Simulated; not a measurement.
# Geometry relaxation, with input and output: PtS2 (part 1 of 2)

PtS2 (slab, 6 atoms in the cell), computed with DFT PBE+D3(BJ), scalar-relativistic, plane waves, PAW, no spin polarisation.

The input holds or restrains some coordinates. Forces given for the steps count only the free coordinates.

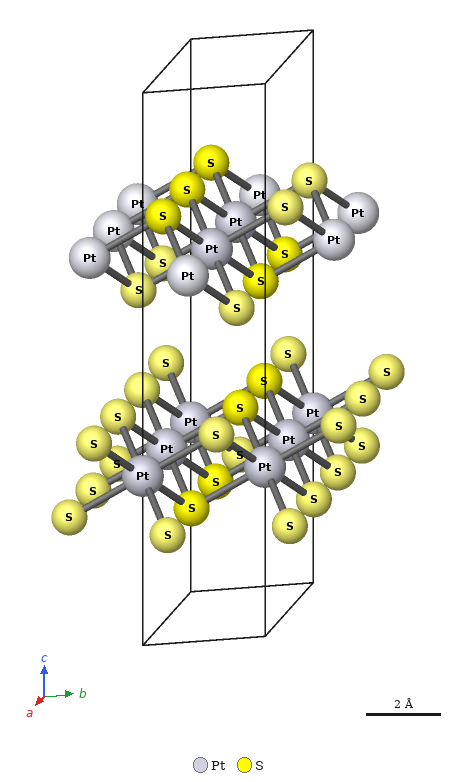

The structure as given in the input (ball-and-stick view of the 2 × 1 repeat of the cell, with the vacuum cut short, seen slightly off an axis; neighbours outside the cell are drawn fainter). An atom can appear more than once, as a periodic image. Near neighbours in the periodic cell (some may lie outside the picture): Pt has 6 S at 2.39 Å; S has 3 Pt at 2.39 Å.

**The input**
```yaml
crystal:
  lattice:
    - [3.541233949, 0.0, 0.0]
    - [-1.7706169745, 3.0667985606, 0.0]
    - [0.0, 0.0, 22.4677878016]
  atoms:
    - { symbol: Pt, position: [0.0, 0.0, 0.2555714933] }
    - { symbol: S, position: [0.3333333333, 0.6666666667, 0.3107021316] }
    - { symbol: S, position: [0.6666666667, 0.3333333333, 0.2002867412] }
    - { symbol: Pt, position: [-0.3333333333, 0.5, 0.5214945603] }
    - { symbol: S, position: [0.0, 1.1666666667, 0.5767799628] }
    - { symbol: S, position: [0.3333333333, 0.8333333333, 0.466363434] }
basis:
  ecutwfc: 420
kpoints:
  mp_grid: { grid: [9, 9, 1] }
hamiltonian:
  xc: pbe
  dispersion: d3bj
scf:
  occupations: { method: gaussian, width: 0.05 }
output:
  forces: true
  eigenvalues: true
  write_density: true
  write_potential: true
  elf: true
  volumetric_format: npy
relax:
  adjacent_minimum: "off"
  f_tol: 0.003
  max_steps: 20
  constraints: [{ site: 2 }, { sites: [0, 1, 3, 4, 5], fix: xy }]
efield:
  axis: 3
  dipole_correction: true
  ramp_width: 0.04
```

Hardware: 4 threads of Intel Xeon (Granite Rapids), 128 GiB of memory available, shared host.

Launched with:
```bash
dft run input.yaml --threads 4 --pin off --max-ram 12288MiB --backend cpu --events-out ev --progress --plain --runs-dir out
```

**Output**
```
Engine: dft, x86_64-unknown-linux-gnu
Pseudopotentials: kind: paw
Pseudopotential: Pt, paw, valence charge 18, recommended cutoff 420 eV (normal), Pt.paw
Pseudopotential: S, paw, valence charge 6, recommended cutoff 420 eV (normal), S.paw
Functional definition: PBE
  parameter kappa = 0.804
  parameter beta = 0.06672455060314922
  exchange = pbe_x(kappa = kappa, mu = beta*pi^2/3)
  correlation = pbe_c(beta = beta)
Crystal: 6 atoms, lattice volume = 244.006 Å³
Basis set: ecut = 420 eV, 4713 PW (Γ), exchange–correlation on 48×48×320 points (8 copies of the dense FFT grid, shifted against one another)
Bands: 36, of which v1, the nominal top of the filled ones, is band 30 counted from 1 (29 counted from 0)
Symmetry: 1 space group operations
k-points: 41 of 81 (time reversal used)
Non-local potential: Pt, projectors of the file, l = 0: 3, l = 1: 2, l = 2: 2, l = 3: 1
Non-local potential: S, projectors of the file, l = 0: 2, l = 1: 2, l = 2: 2
PAW form: soft (Blöchl's): semilocal exchange-correlation on the pseudo side does not see the compensation charge
PAW one-centre angular grid: Pt, 590 points (default); XC on 64 Gauss nodes
PAW one-centre angular grid: S, 110 points (default); XC on 64 Gauss nodes
Initial density: superposition of atomic densities (neutral atoms: chi_scale 0, normalization atom), corrected by the library's trained network
Initial wavefunctions: pseudopotential atomic-orbital guess
Functional: x = pbe(κ = 0.804, μ = 0.2195149727645171), c = pbe(β = 0.06672455060314922)
SCF iter   1: F=—  HF=-28658.342698 eV  |F-HF|=—  |Δ(HF+E_count)|=         —  Δρ=1.91e-3  dr2=2.66e-2  ethr=1.77e-3  p=-0.000 e·Å  D=-1.34e-6 V/Å  ΔV_dip=0.00 eV  dr2_dipole=1.87e-8  V_vac-E_F(+/−)=5.45/5.45 eV  ⟨swp⟩=9.3  Hψ=7489  notcnv=0
efield: sawtooth ramp at fractional position 0.8685 (placed from the atoms, in the widest stretch of the axis that holds none; the zero of the levels goes with the place), width 0.0400; the density the first Hamiltonian is built on has a dipole p = -0.000 e·Å; the dipole correction subtracts the counter field D = -1.34e-6 V/Å, which shifts the + side's vacuum level by +0.00 eV against the − side's; the planar-averaged density in the ramp window peaks in size at 1.6e-5 e/Å³
preconditioner: auto → Resta (q_TF=auto, 2.159 Å⁻¹)  ε∞=4.5  [insulator: Δε(μ)=1.378 eV  Ē_g=8.458 eV  σ=0.050 eV  W_gap=1.00  n_scr=44 (ndim 8)  ℏωp=15.8 eV  f_vac=0.504  D(μ)=0.00/eV (n_scr^D=0)  ε∞_Penn≈4.5  vacuum switching on, ρ_ref=5.2e-3 e/Å³]
SCF iter   2: F=—  HF=-28658.342818 eV  |F-HF|=—  |Δ(HF+E_count)|=   1.20e-4  Δρ=1.32e-3  dr2=1.15e-2  ethr=4.43e-5  p=-0.000 e·Å  D=-1.79e-5 V/Å  ΔV_dip=0.00 eV  dr2_dipole=2.16e-8  V_vac-E_F(+/−)=5.46/5.46 eV  ⟨swp⟩=2.7  Hψ=2720  notcnv=0  defer=65
SCF iter   3: F=—  HF=-28658.342199 eV  |F-HF|=—  |Δ(HF+E_count)|=   6.19e-4  Δρ=7.05e-4  dr2=2.15e-3  ethr=1.92e-5  p=-0.000 e·Å  D=-1.26e-6 V/Å  ΔV_dip=0.00 eV  dr2_dipole=8.00e-10  V_vac-E_F(+/−)=5.41/5.41 eV  ⟨swp⟩=2.0  Hψ=1563  notcnv=0  defer=65
SCF iter   4: F=—  HF=-28658.342354 eV  |F-HF|=—  |Δ(HF+E_count)|=   1.55e-4  Δρ=2.51e-4  dr2=3.39e-4  ethr=3.59e-6  p=0.000 e·Å  D=4.90e-7 V/Å  ΔV_dip=-0.00 eV  dr2_dipole=1.41e-9  V_vac-E_F(+/−)=5.38/5.38 eV  ⟨swp⟩=2.5  Hψ=2131  notcnv=0  defer=65
SCF iter   5: F=—  HF=-28658.342367 eV  |F-HF|=—  |Δ(HF+E_count)|=   1.25e-5  Δρ=9.73e-5  dr2=4.04e-5  ethr=5.64e-7  p=0.000 e·Å  D=7.99e-6 V/Å  ΔV_dip=-0.00 eV  dr2_dipole=3.07e-9  V_vac-E_F(+/−)=5.37/5.37 eV  ⟨swp⟩=2.0  Hψ=2092  notcnv=0  defer=65
SCF iter   6: F=—  HF=-28658.342373 eV  |F-HF|=—  |Δ(HF+E_count)|=   6.38e-6  Δρ=4.46e-5  dr2=1.48e-5  ethr=6.74e-8  p=-0.000 e·Å  D=-7.86e-6 V/Å  ΔV_dip=0.00 eV  dr2_dipole=1.29e-8  V_vac-E_F(+/−)=5.36/5.36 eV  ⟨swp⟩=2.0  Hψ=2246  notcnv=0  defer=65
SCF iter   7: F=—  HF=-28658.342372 eV  |F-HF|=—  |Δ(HF+E_count)|=   5.62e-7  Δρ=1.79e-5  dr2=1.60e-6  ethr=2.47e-8  p=0.000 e·Å  D=7.58e-6 V/Å  ΔV_dip=-0.00 eV  dr2_dipole=7.58e-9  V_vac-E_F(+/−)=5.36/5.36 eV  ⟨swp⟩=2.1  Hψ=1986  notcnv=0  defer=65
SCF iter   8: F=—  HF=-28658.342373 eV  |F-HF|=—  |Δ(HF+E_count)|=   4.43e-7  Δρ=7.29e-6  dr2=6.16e-7  ethr=2.66e-9  p=-0.000 e·Å  D=-3.56e-5 V/Å  ΔV_dip=0.00 eV  dr2_dipole=2.36e-7  V_vac-E_F(+/−)=5.36/5.36 eV  ⟨swp⟩=2.0  Hψ=2160  notcnv=0  defer=65
SCF iter   9: F=-28658.342373 eV  HF=-28658.342373 eV  |F-HF|=2.05e-8  |Δ(HF+E_count)|=   5.14e-8  Δρ=2.90e-6  dr2=4.72e-8  ethr=3.75e-10  p=0.000 e·Å  D=7.43e-6 V/Å  ΔV_dip=-0.00 eV  dr2_dipole=6.90e-9  V_vac-E_F(+/−)=5.36/5.36 eV  ⟨swp⟩=15.5  Hψ=12525  notcnv=0
SCF 1 converged in 9 iterations: F = -28658.342373 eV  dr2 = 4.72e-8
  greatest PAW one-centre occupation: 1.000 electrons in one spin orbital (limit 2), on the Pt atom at site 0 (counted from 0), in its partial waves of l = 0
relax step   1: F+E_penalty+E_count = -28658.34237285 eV  Δ(F+E_penalty+E_count) = +0.000e0 eV  max|allowed force component| = 2.406e-2 eV/Å  Δτ_max = 0.0000 Å  (9 SCF iters, dr2 threshold 2.25e-7 eV, accepted)
Initial density: handed on by an earlier stage of this run
Initial wavefunctions: those handed on with the density
iter 1 solved again at ethr=1.50e-4 eV; its pass at ethr=3.10e-3 eV (dr2=8.99e-2 eV) is discarded
SCF iter   1: F=—  HF=-28658.347916 eV  |F-HF|=—  |Δ(HF+E_count)|=         —  Δρ=1.28e-2  dr2=8.79e-2  ethr=1.50e-4  p=0.000 e·Å  D=5.05e-6 V/Å  ΔV_dip=-0.00 eV  dr2_dipole=2.28e-4  V_vac-E_F(+/−)=5.33/5.33 eV  ⟨swp⟩=1.9  Hψ=5968  notcnv=0  defer=82
efield: sawtooth ramp at fractional position 0.8685 (handed on by an earlier solve), width 0.0400; the density the first Hamiltonian is built on has a dipole p = 0.000 e·Å; the dipole correction subtracts the counter field D = 5.05e-6 V/Å, which shifts the + side's vacuum level by -0.00 eV against the − side's; the planar-averaged density in the ramp window peaks in size at 1.4e-6 e/Å³
preconditioner: auto → Resta (q_TF=auto, 2.159 Å⁻¹)  ε∞=4.5  [insulator: Δε(μ)=1.307 eV  Ē_g=8.448 eV  σ=0.050 eV  W_gap=1.00  n_scr=44 (ndim 8)  ℏωp=15.8 eV  f_vac=0.505  D(μ)=0.00/eV (n_scr^D=0)  ε∞_Penn≈4.5  vacuum switching on, ρ_ref=5.2e-3 e/Å³]
SCF iter   2: F=—  HF=-28658.343308 eV  |F-HF|=—  |Δ(HF+E_count)|=   4.61e-3  Δρ=6.74e-3  dr2=2.42e-2  ethr=1.47e-4  p=-0.003 e·Å  D=-2.08e-3 V/Å  ΔV_dip=0.05 eV  dr2_dipole=3.61e-4  V_vac-E_F(+/−)=5.38/5.33 eV  ⟨swp⟩=2.3  Hψ=2029  notcnv=0  defer=82
SCF iter   3: F=—  HF=-28658.347409 eV  |F-HF|=—  |Δ(HF+E_count)|=   4.10e-3  Δρ=1.74e-3  dr2=3.46e-2  ethr=4.03e-5  p=0.007 e·Å  D=5.16e-3 V/Å  ΔV_dip=-0.12 eV  dr2_dipole=3.91e-3  V_vac-E_F(+/−)=5.23/5.35 eV  ⟨swp⟩=2.0  Hψ=2271  notcnv=0  defer=82
SCF iter   4: F=—  HF=-28658.343979 eV  |F-HF|=—  |Δ(HF+E_count)|=   3.43e-3  Δρ=3.91e-4  dr2=5.32e-4  ethr=4.03e-5  p=-0.000 e·Å  D=-1.19e-4 V/Å  ΔV_dip=0.00 eV  dr2_dipole=4.36e-5  V_vac-E_F(+/−)=5.34/5.33 eV  ⟨swp⟩=2.0  Hψ=1694  notcnv=0  defer=82
SCF iter   5: F=—  HF=-28658.343975 eV  |F-HF|=—  |Δ(HF+E_count)|=   4.47e-6  Δρ=1.86e-4  dr2=1.26e-4  ethr=8.86e-7  p=0.001 e·Å  D=4.82e-4 V/Å  ΔV_dip=-0.01 eV  dr2_dipole=7.16e-6  V_vac-E_F(+/−)=5.33/5.34 eV  ⟨swp⟩=2.0  Hψ=2215  notcnv=0  defer=82
SCF iter   6: F=—  HF=-28658.343963 eV  |F-HF|=—  |Δ(HF+E_count)|=   1.21e-5  Δρ=4.48e-5  dr2=9.69e-6  ethr=2.09e-7  p=0.000 e·Å  D=1.98e-4 V/Å  ΔV_dip=-0.00 eV  dr2_dipole=3.65e-9  V_vac-E_F(+/−)=5.33/5.33 eV  ⟨swp⟩=2.0  Hψ=2106  notcnv=0  defer=82
SCF iter   7: F=—  HF=-28658.343980 eV  |F-HF|=—  |Δ(HF+E_count)|=   1.69e-5  Δρ=3.35e-5  dr2=1.22e-5  ethr=1.61e-8  p=0.000 e·Å  D=2.44e-4 V/Å  ΔV_dip=-0.01 eV  dr2_dipole=3.69e-6  V_vac-E_F(+/−)=5.33/5.34 eV  ⟨swp⟩=2.1  Hψ=2156  notcnv=0  defer=82
SCF iter   8: F=—  HF=-28658.343979 eV  |F-HF|=—  |Δ(HF+E_count)|=   5.92e-7  Δρ=6.82e-6  dr2=2.43e-7  ethr=1.61e-8  p=0.000 e·Å  D=5.37e-5 V/Å  ΔV_dip=-0.00 eV  dr2_dipole=1.18e-8  V_vac-E_F(+/−)=5.33/5.33 eV  ⟨swp⟩=2.1  Hψ=1690  notcnv=0  defer=82
SCF iter   9: F=-28658.343979 eV  HF=-28658.343979 eV  |F-HF|=6.60e-9  |Δ(HF+E_count)|=   1.63e-7  Δρ=2.54e-6  dr2=2.88e-8  ethr=6.03e-11  p=0.000 e·Å  D=4.17e-5 V/Å  ΔV_dip=-0.00 eV  dr2_dipole=6.75e-12  V_vac-E_F(+/−)=5.33/5.33 eV  ⟨swp⟩=16.2  Hψ=13074  notcnv=0
SCF 2 converged in 9 iterations: F = -28658.343979 eV  dr2 = 2.88e-8
  greatest PAW one-centre occupation: 1.000 electrons in one spin orbital (limit 2), on the Pt atom at site 3 (counted from 0), in its partial waves of l = 0
relax step   2: F+E_penalty+E_count = -28658.34397945 eV  Δ(F+E_penalty+E_count) = -1.607e-3 eV  max|allowed force component| = 4.733e-2 eV/Å  Δτ_max = 0.1161 Å  (9 SCF iters, dr2 threshold 3.62e-8 eV, accepted)
SCF iter   1: F=—  HF=-28658.344354 eV  |F-HF|=—  |Δ(HF+E_count)|=         —  Δρ=2.23e-3  dr2=2.64e-3  ethr=4.41e-5  p=0.000 e·Å  D=4.20e-5 V/Å  ΔV_dip=-0.00 eV  dr2_dipole=2.37e-6  V_vac-E_F(+/−)=5.34/5.34 eV  ⟨swp⟩=2.0  Hψ=3184  notcnv=0  defer=82
efield: sawtooth ramp at fractional position 0.8685 (handed on by an earlier solve), width 0.0400; the density the first Hamiltonian is built on has a dipole p = 0.000 e·Å; the dipole correction subtracts the counter field D = 4.20e-5 V/Å, which shifts the + side's vacuum level by -0.00 eV against the − side's; the planar-averaged density in the ramp window peaks in size at 1.9e-6 e/Å³
preconditioner: auto → Resta (q_TF=auto, 2.159 Å⁻¹)  ε∞=4.5  [insulator: Δε(μ)=1.328 eV  Ē_g=8.451 eV  σ=0.050 eV  W_gap=1.00  n_scr=44 (ndim 8)  ℏωp=15.8 eV  f_vac=0.506  D(μ)=0.00/eV (n_scr^D=0)  ε∞_Penn≈4.5  vacuum switching on, ρ_ref=5.2e-3 e/Å³]
SCF iter   2: F=—  HF=-28658.344142 eV  |F-HF|=—  |Δ(HF+E_count)|=   2.12e-4  Δρ=1.18e-3  dr2=7.49e-4  ethr=4.40e-6  p=0.000 e·Å  D=2.31e-4 V/Å  ΔV_dip=-0.01 eV  dr2_dipole=6.98e-6  V_vac-E_F(+/−)=5.33/5.34 eV  ⟨swp⟩=2.0  Hψ=2410  notcnv=0  defer=82
SCF iter   3: F=—  HF=-28658.344279 eV  |F-HF|=—  |Δ(HF+E_count)|=   1.37e-4  Δρ=3.13e-4  dr2=1.32e-3  ethr=1.25e-6  p=-0.001 e·Å  D=-7.49e-4 V/Å  ΔV_dip=0.02 eV  dr2_dipole=9.13e-5  V_vac-E_F(+/−)=5.35/5.34 eV  ⟨swp⟩=2.1  Hψ=2318  notcnv=0  defer=82
SCF iter   4: F=—  HF=-28658.344153 eV  |F-HF|=—  |Δ(HF+E_count)|=   1.26e-4  Δρ=6.24e-5  dr2=1.06e-5  ethr=1.25e-6  p=0.000 e·Å  D=1.18e-5 V/Å  ΔV_dip=-0.00 eV  dr2_dipole=5.49e-7  V_vac-E_F(+/−)=5.34/5.34 eV  ⟨swp⟩=2.0  Hψ=1684  notcnv=0  defer=82
SCF iter   5: F=—  HF=-28658.344210 eV  |F-HF|=—  |Δ(HF+E_count)|=   5.70e-5  Δρ=3.52e-5  dr2=4.80e-6  ethr=1.76e-8  p=-0.000 e·Å  D=-8.69e-5 V/Å  ΔV_dip=0.00 eV  dr2_dipole=3.07e-7  V_vac-E_F(+/−)=5.34/5.34 eV  ⟨swp⟩=2.1  Hψ=2358  notcnv=0  defer=82
SCF iter   6: F=—  HF=-28658.344209 eV  |F-HF|=—  |Δ(HF+E_count)|=   6.27e-7  Δρ=7.84e-6  dr2=2.51e-7  ethr=7.99e-9  p=-0.000 e·Å  D=-2.81e-5 V/Å  ΔV_dip=0.00 eV  dr2_dipole=1.20e-9  V_vac-E_F(+/−)=5.34/5.34 eV  ⟨swp⟩=2.0  Hψ=1997  notcnv=0  defer=82
SCF iter   7: F=—  HF=-28658.344209 eV  |F-HF|=—  |Δ(HF+E_count)|=   7.30e-8  Δρ=5.09e-6  dr2=2.35e-7  ethr=2.33e-10  p=-0.000 e·Å  D=-3.48e-5 V/Å  ΔV_dip=0.00 eV  dr2_dipole=9.80e-8  V_vac-E_F(+/−)=5.34/5.34 eV  ⟨swp⟩=17.4  Hψ=12513  notcnv=0
SCF iter   8: F=-28658.344209 eV  HF=-28658.344209 eV  |F-HF|=2.36e-8  |Δ(HF+E_count)|=   1.68e-9  Δρ=1.96e-6  dr2=3.67e-8  ethr=2.33e-10  p=0.000 e·Å  D=5.17e-6 V/Å  ΔV_dip=-0.00 eV  dr2_dipole=1.72e-9  V_vac-E_F(+/−)=5.34/5.34 eV  ⟨swp⟩=8.1  Hψ=11015  notcnv=0
SCF 3 converged in 8 iterations: F = -28658.344209 eV  dr2 = 3.67e-8
relax step   3: F+E_penalty+E_count = -28658.34420929 eV  Δ(F+E_penalty+E_count) = -2.298e-4 eV  max|allowed force component| = 7.079e-3 eV/Å  Δτ_max = 0.0209 Å  (8 SCF iters, dr2 threshold 1.40e-7 eV, accepted)
```

Time and hardware: the PBE+D3(BJ) relaxation behind this (6 atoms in its input) needed 22 s of wall time on 4 threads of Intel Xeon 6975P-C (Granite Rapids). The machine was shared, so the time is rough. The program was a development build.
